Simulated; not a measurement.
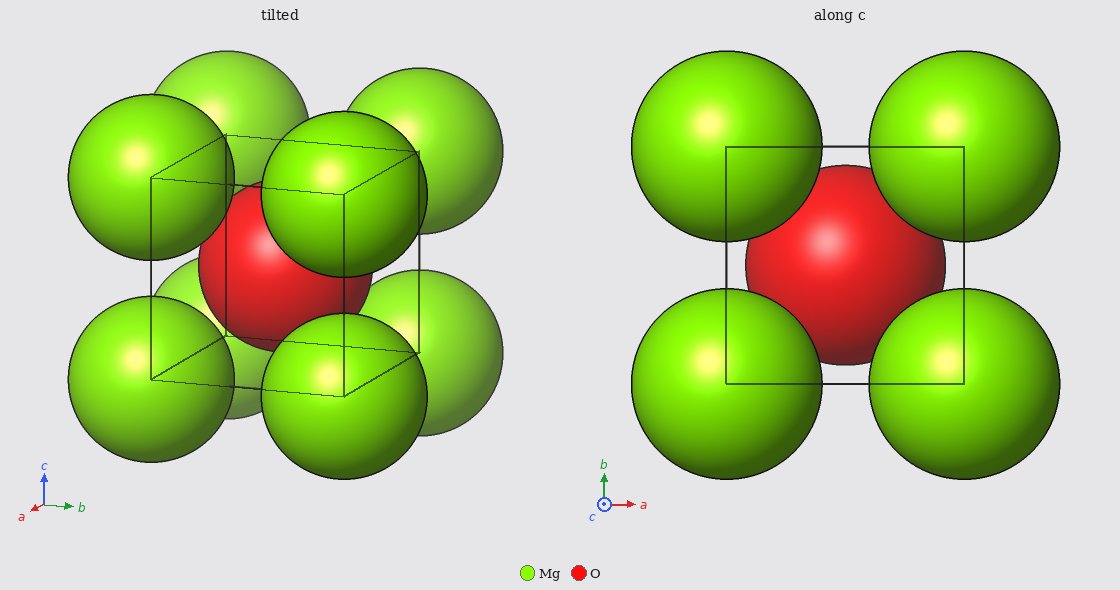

The figure gives a space-filling picture of the atoms, viewed slightly off an axis and along the c axis. Thin lines show the conventional unit cell, with boundary atoms drawn in all their periodic places.

MgO, space group Pm-3m (No. 221), a = 2.62 Å, b = 2.62 Å, c = 2.62 Å, α = 90.00°, β = 90.00°, γ = 90.00°.

The calculation used an electronic-structure code, DFT, r2SCAN, plane waves, PAW, with an energy cutoff of 500 eV, an 8×8×8 sampling of the Brillouin zone, no spin polarisation.

What does the calculation say: metal or gapped?

Answer. An insulator at this level, with a gap of 3.49 eV, indirect; the smallest direct gap is 4.55 eV.

What does the calculation give for ε∞?

Answer. ε∞ averages 3.4.

The starting point was a structure type filled with these elements by a generator (whether the compound takes this form wasn't checked). Earlier steps of the study may have refined or changed the cell and positions. A calculation with the program used it as input.

Cost: the run behind this (2 atoms in its input) took 7.7 s of wall time on 2 threads of Intel Xeon 6975P-C (Granite Rapids), with a peak memory of 0.49 GiB. The host was shared, and the program was a development build.
